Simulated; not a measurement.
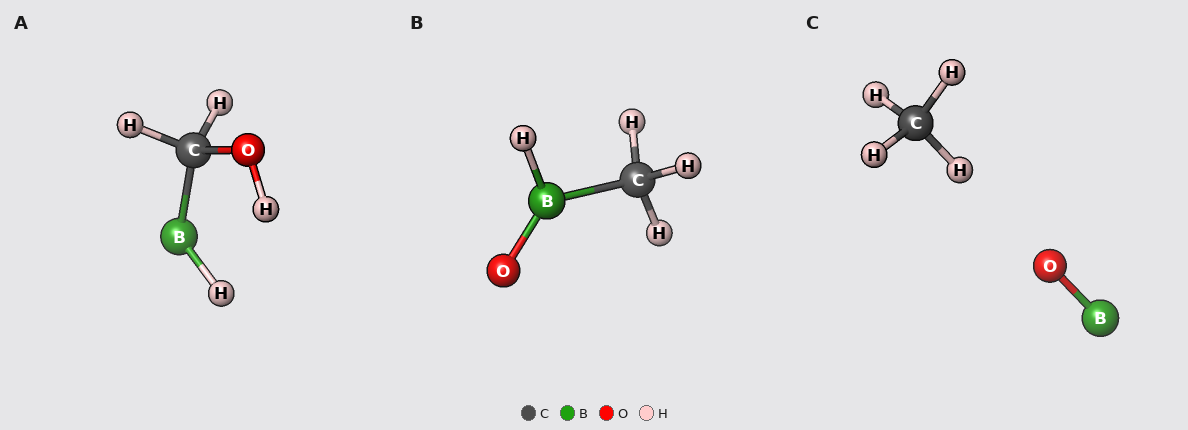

3 stationary structures of one formula. The species has charge −1 and is a spin singlet. Geometries: PBE0-D4/def2-TZVPD. Electronic energies: PBE0-D4/def2-TZVPPD, without zero-point energy. No frequency run is at hand to confirm each as a minimum. Each is one conformer, not always the lowest.

**Which structure is the most stable?**

B is lowest (Cs); C lies 15.7 kcal/mol above it, A lies 102.4 kcal/mol above it (Cs).

Time and hardware: 3 timed runs behind this (PBE0-D4/def2-TZVPPD; inputs of 7 atoms) took 1.8 to 2 s of wall time each, on 2 threads of Arm Neoverse V2. The hosts were shared with other jobs. The program was a development build.
